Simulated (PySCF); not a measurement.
# CH3Cl2FGe (SMILES [F][GeH2][CH](Cl)Cl): what the fields show

```xyz
8

F     1.6371   -1.2644    0.6898
Ge    0.9641    0.2407    0.1207
C    -0.9865   -0.1696   -0.0317
Cl   -1.9079    1.3384    0.0736
Cl   -1.2309   -0.9410   -1.6047
H     1.6064    0.4392   -1.2166
H     1.3064    1.2105    1.2172
H    -1.3796   -0.8444    0.7272
```

Geometry: GFN2-xTB.

The calculation used PySCF 2.14.0, CAM-B3LYP/def2-SVPD, SCF density, gas phase.

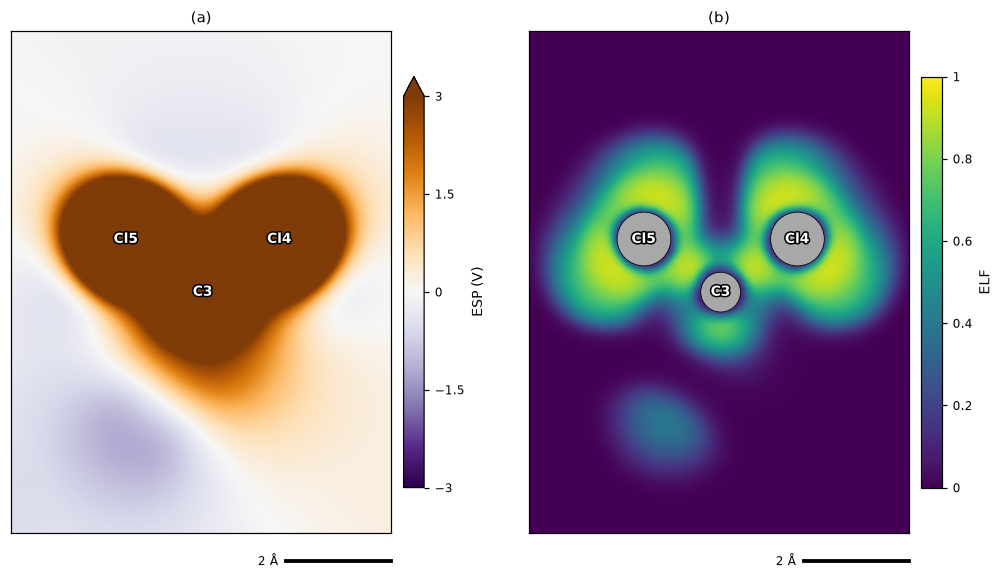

Figure 1. (a) molecular electrostatic potential; (b) electron localisation function on the plane of atoms Cl4, C3 and Cl5. Grey discs cover the atomic cores in the ELF map.

What do the fields say about this system?

Answer. The plane passes through C and Cl nuclei.
C–Cl (1.77 Å): the ELF peaks at about 0.90 between the atoms: a covalent bond.
The ELF also peaks beside Cl5 and Cl4, away from the bonds: lone-pair regions.
In this plane, outside the dense part of the molecule, the potential is most negative (−1.2 V) near F1, which lies off the plane.

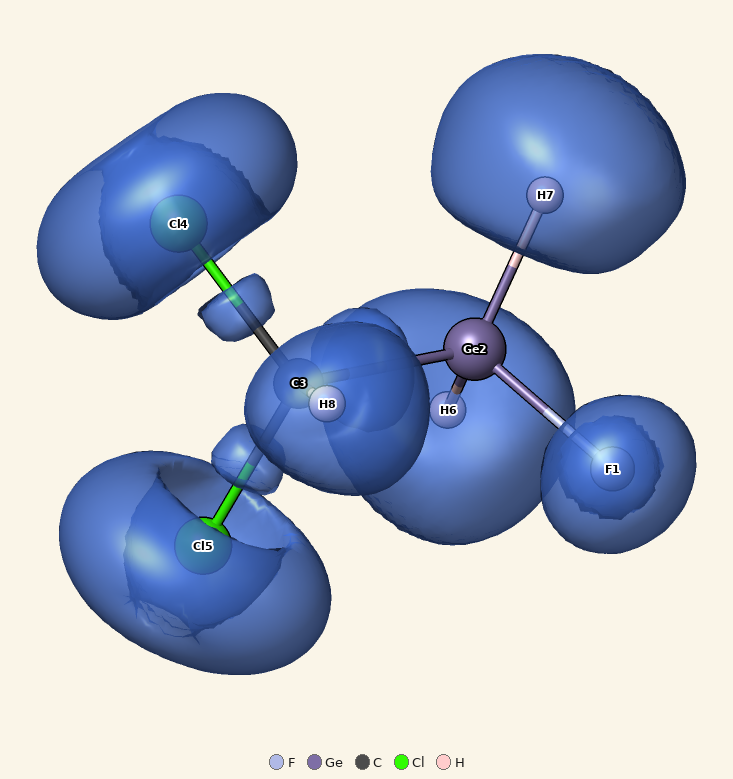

Figure 2. Isosurface of the ELF at 0.8 (blue), seen at a tilt. Core shells and regions of very low density are left out.

Describe the localisation domains.

Answer. The surface consists of two regions between bonded C–Cl atoms (shared pairs), three regions around hydrogen nuclei, one lobe of the valence shell of C pointing towards Ge (polar bonds), two rings or bowls of non-bonding electrons around Cl and one region wrapped around F (its valence shell). Profiles from the grid: Ge–F (1.74 Å): the ELF peaks at about 0.80 in the valence shell of F, 0.5 Å from its nucleus, and is about 0.20 at the midpoint.

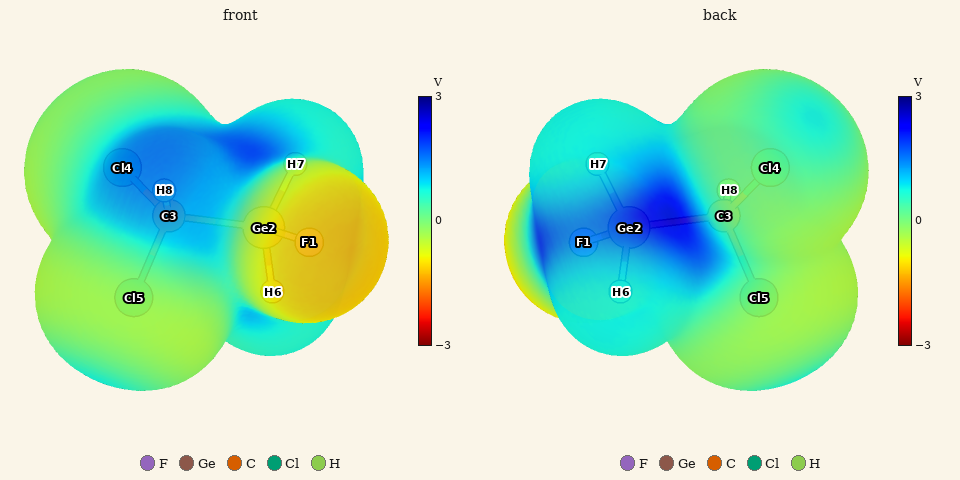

Figure 3. The electrostatic potential painted on the density surface at 0.002 e/bohr³, seen from the front and from behind; the colour scale runs from red (negative) to blue (positive).

Which sites attract a positive test charge, and which a negative one?

Answer. A positive charge is drawn to the negative regions and a negative charge to the positive ones. The most negative region (about −1.2 V, or −28 kcal/mol for a unit charge) lies over F1, the most positive (about +2.3 V, or +53 kcal/mol for a unit charge) over Ge2. Cl4 shows a σ-hole: about +0.8 V, or +18 kcal/mol for a unit charge at the tip opposite its bond, against about −0.1 V on its flanks. Cl5 shows a σ-hole: about +0.7 V, or +16 kcal/mol for a unit charge at the tip opposite its bond, against about −0.2 V on its flanks.

Time and hardware: the TDDFT CAM-B3LYP/def2-SVPD run behind this (8 atoms in its input) took 49 s of wall time on one thread of Arm Neoverse N1, with a peak memory of 0.7 GiB. The host was shared with other jobs.
